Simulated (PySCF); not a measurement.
# triplet C4H6OS: levels of theory compared

Aim: a comparison of 6 runs (U-revPBE/6-31G*, UB3LYP/6-31G*, UBHLYP/6-31G*, UM06-2X/6-31G*, UM06-L/6-31G*, USVWN5/6-31G*) of triplet C4H6OS. The job is set up through a Python script.

The calculation is run with PySCF 2.14.0.

2 further runs of the same task are left out: 2 set aside as unsound or not needed.

## 1. The molecule

C4H6OS has 12 atoms, charge 0, and is taken as a triplet. As SMILES of the parent species, `C#CCS(C)=O`. The shape is that of a PBE0-D4/def2-TZVP optimisation. This is one conformer, not always the lowest. That shape belongs to the parent species and isn't relaxed for this state.

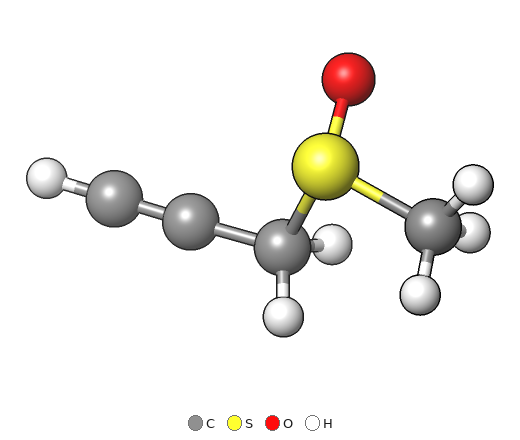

The structure, seen from a chosen angle (carbon grey, sulfur yellow, oxygen red, hydrogen white).

## 2. A single-point energy at U-revPBE/6-31G(d) (spherical functions) (run 1)

calc.py reads:

```python
from pyscf import gto, dft

molecule = gto.M(
    atom='''
C        1.313000       2.119900      -1.822000
C        1.026300       1.156100      -1.168500
C        0.645900       0.011200      -0.380100
S       -1.082200       0.186600       0.223600
C       -1.120500      -1.420000       1.035200
O       -1.065500       1.200500       1.295900
H        1.573300       2.977700      -2.395800
H        1.271300      -0.088700       0.512200
H        0.695700      -0.911400      -0.965900
H       -1.050300      -2.217600       0.293500
H       -0.309100      -1.481200       1.762300
H       -2.080100      -1.478400       1.548700
''',
    spin=2,
    basis='6-31g*',
    verbose=4,
    max_memory=1860,
)

mf = dft.UKS(molecule, xc='revpbe')
mf.grids.level = 5
mf.conv_tol = 1e-10
mf.kernel()
if not mf.converged:
    mf = mf.newton().run(mf.mo_coeff, mf.mo_occ)

e_tot = mf.e_tot
print('E(%s) = %.9f' % ('REVPBE', e_tot))
```

Run with:

```console
$ OMP_NUM_THREADS=1 python calc.py
```

What it wrote:

```text
PySCF version 2.14.0

[... 63 lines left out ...]
[... the frontier-level lines of each cycle are left out ...]
[... 29 lines left out ...]
[... 29 lines left out ...]
[... 29 lines left out ...]
[... 29 lines left out ...]
[... 1 line left out ...]
cycle= 21 E= -628.981656660527  delta_E= -1.55e-10  |g|= 2.82e-06  |ddm|= 7.38e-05


cycle= 22 E= -628.981656660529  delta_E= -2.05e-12  |g|= 2.82e-06  |ddm|= 1.54e-05


Extra cycle  E= -628.981656660147  delta_E= 3.82e-10  |g|= 2.07e-05  |ddm|= 7.22e-05
converged SCF energy = -628.981656660147  <S^2> = 2.0038663  2S+1 = 3.0025764
E(REVPBE) = -628.981656660
```

Wall time 93 s (1 thread of Intel Xeon Platinum 8259CL at 2.50GHz (Skylake/Cascade Lake), shared host); peak memory 0.55 GiB.

## 3. A single-point energy at UB3LYP/6-31G(d) (spherical functions) (run 2)

input.py reads:

```python
from pyscf import gto, dft

system = gto.M(
    atom=[
    ('C', (1.313000, 2.119900, -1.822000)),
    ('C', (1.026300, 1.156100, -1.168500)),
    ('C', (0.645900, 0.011200, -0.380100)),
    ('S', (-1.082200, 0.186600, 0.223600)),
    ('C', (-1.120500, -1.420000, 1.035200)),
    ('O', (-1.065500, 1.200500, 1.295900)),
    ('H', (1.573300, 2.977700, -2.395800)),
    ('H', (1.271300, -0.088700, 0.512200)),
    ('H', (0.695700, -0.911400, -0.965900)),
    ('H', (-1.050300, -2.217600, 0.293500)),
    ('H', (-0.309100, -1.481200, 1.762300)),
    ('H', (-2.080100, -1.478400, 1.548700)),
],
    basis='6-31g*',
    spin=2,
    max_memory=1860,
    verbose=3,
)

ks = dft.UKS(system)
ks.xc = 'b3lyp'
ks.grids.level = 5
ks.conv_tol = 1e-10
ks.kernel()
if not ks.converged:
    ks = ks.newton().run(ks.mo_coeff, ks.mo_occ)

e_tot = ks.e_tot
print('E = %.10f Eh' % e_tot)
```

Run with:

```console
$ OMP_NUM_THREADS=1 python input.py
```

What it wrote:

```text
WARN: HOMO -0.0509761219962361 >= LUMO -0.292605230425853

WARN: HOMO -0.0481991471729843 >= LUMO -0.0786727717988307

WARN: HOMO -0.0227693995031921 >= LUMO -0.167592016295878

WARN: HOMO -0.0544601553906303 >= LUMO -0.190486904954115

WARN: HOMO -0.0521643773590084 >= LUMO -0.178907632381792

WARN: HOMO -0.0480338928740922 >= LUMO -0.180202659557593

WARN: HOMO -0.0472875820790062 >= LUMO -0.176815647755409

WARN: HOMO -0.0476817194356323 >= LUMO -0.174727163109037

WARN: HOMO -0.049085146802156 >= LUMO -0.174522439755153

WARN: HOMO -0.0495068165060153 >= LUMO -0.172359655209984

WARN: HOMO -0.0503233182267713 >= LUMO -0.170858963401759

WARN: HOMO -0.0498272721111408 >= LUMO -0.170720957624064

WARN: HOMO -0.0501416177967067 >= LUMO -0.170155068373386

WARN: HOMO -0.0502038345004876 >= LUMO -0.169936536037196

WARN: HOMO -0.0499513724856535 >= LUMO -0.170191344680322

WARN: HOMO -0.0500580282873844 >= LUMO -0.170116242248791

WARN: HOMO -0.050097278510786 >= LUMO -0.170027011708545

WARN: HOMO -0.0500919676797786 >= LUMO -0.170011779179455

WARN: HOMO -0.0501051018800887 >= LUMO -0.170022550251107

WARN: HOMO -0.0501052830804665 >= LUMO -0.170008119597924

WARN: HOMO -0.0501102018833226 >= LUMO -0.170005394669493

WARN: HOMO -0.0501109360119885 >= LUMO -0.169998787187206

WARN: HOMO -0.0501109677334868 >= LUMO -0.169993782801642

WARN: HOMO -0.0501113920119782 >= LUMO -0.169993260945432

WARN: HOMO -0.050110986044662 >= LUMO -0.169993018556438

WARN: HOMO -0.0501112286063843 >= LUMO -0.169992165637481

converged SCF energy = -629.124086899155  <S^2> = 2.0084467  2S+1 = 3.0056259
E = -629.1240868992 Eh
```

Run time: 1.8 min. Hardware: 1 thread of Intel Xeon Platinum 8259CL at 2.50GHz (Skylake/Cascade Lake), shared host; peak memory 0.55 GiB.

Runs 3 to 5 aren't shown in full; the table further down has their settings and results.

## 4. A single-point energy at USVWN5/6-31G(d) (spherical functions) (run 6)

calc.py reads:

```python
from pyscf import gto, dft

system = gto.M(
    atom='''
C      2.481210     4.006030    -3.443081
C      1.939426     2.184712    -2.208145
C      1.220574     0.021165    -0.718285
S     -2.045062     0.352623     0.422543
C     -2.117438    -2.683411     1.956244
O     -2.013503     2.268616     2.448896
H      2.973106     5.627037    -4.527406
H      2.402409    -0.167619     0.967918
H      1.314682    -1.722296    -1.825286
H     -1.984779    -4.190657     0.554635
H     -0.584114    -2.799062     3.330264
H     -3.930819    -2.793771     2.926619
''',
    unit='bohr',
    max_memory=1860,
    verbose=3,
    spin=2,
    basis='6-31g*',
)

mf = dft.UKS(system, xc='svwn')
mf.grids.level = 5
mf.conv_tol = 1e-10
mf.kernel()
if not mf.converged:
    mf = mf.newton().run(mf.mo_coeff, mf.mo_occ)

e_final = mf.e_tot
print('E(%s) = %.9f' % ('SVWN5', e_final))
```

Run with:

```console
$ OMP_NUM_THREADS=1 python calc.py
```

What it wrote:

```text
WARN: HOMO -0.078204549302741 >= LUMO -0.290665127698606

WARN: HOMO -0.0346943390293832 >= LUMO -0.0368257881568739

WARN: HOMO -0.00530054193006713 >= LUMO -0.140669545637552

WARN: HOMO -0.0554464328931248 >= LUMO -0.145848652737547

WARN: HOMO -0.0306349072145333 >= LUMO -0.201871500873442

WARN: HOMO -0.0280303314735457 >= LUMO -0.206561748222829

WARN: HOMO -0.029766844830537 >= LUMO -0.204736608751193

WARN: HOMO -0.0293554242593697 >= LUMO -0.204585909746338

WARN: HOMO -0.030015598333724 >= LUMO -0.205484678535707

WARN: HOMO -0.0297211183523944 >= LUMO -0.20517438637383

WARN: HOMO -0.0298354969105228 >= LUMO -0.205254505679996

WARN: HOMO -0.0297974267554788 >= LUMO -0.205227627183321

WARN: HOMO -0.02979103829297 >= LUMO -0.205257510885343

WARN: HOMO -0.0298066432517041 >= LUMO -0.205276480038246

WARN: HOMO -0.029797394102387 >= LUMO -0.205275663876365

WARN: HOMO -0.0297998344494497 >= LUMO -0.205275525764673

WARN: HOMO -0.0298001020472696 >= LUMO -0.205276616381512

WARN: HOMO -0.0297995671593396 >= LUMO -0.205276197795583

WARN: HOMO -0.0297995697440792 >= LUMO -0.205276389209959

WARN: HOMO -0.0297996477848823 >= LUMO -0.205277110109023

converged SCF energy = -625.753235837411  <S^2> = 2.0020988  2S+1 = 3.0013989
E(SVWN5) = -625.753235837
```

It took 44 s on 1 thread of Intel Xeon Platinum 8259CL at 2.50GHz (Skylake/Cascade Lake), shared host; peak memory 0.35 GiB.

## 5. Overview of the runs

```tsv
run	level	energy (Eh)	dipole moment (D)	HOMO energy (eV)	⟨S²⟩	wall time
1	U-revPBE/6-31G* (spherical functions)	-628.981657	3.04	-0.68	2.004	93 s
2	UB3LYP/6-31G* (spherical functions)	-629.124087	3.18	-1.36	2.008	1.8 min
3	UBHLYP/6-31G* (spherical functions)	-628.958085	3.10	-2.37	2.019	2.1 min
4	UM06-2X/6-31G* (spherical functions)	-628.971864	3.18	-2.44	2.009	3.7 min
5	UM06-L/6-31G* (spherical functions)	-629.078551	3.13	-0.76	2.007	2.8 min
6	USVWN5/6-31G* (spherical functions)	-625.753236	3.16	-0.81	2.002	44 s
```

## 6. What came out

| quantity | value |
| --- | --- |
| run 6: total energy | -625.75324 Eh |
| run 6: dipole moment | 3.16 D |
| run 6: HOMO energy (highest over α and β) | -0.81 eV |
| run 6: ⟨S²⟩ | 2.002 |

**Reading.** The dipole moment (its size) runs from 3.04 D (U-revPBE/6-31G*) to 3.18 D (UM06-2X/6-31G*). Totals of different functionals can't be ranked against each other. All runs together took 13 min, the longest 3.7 min.
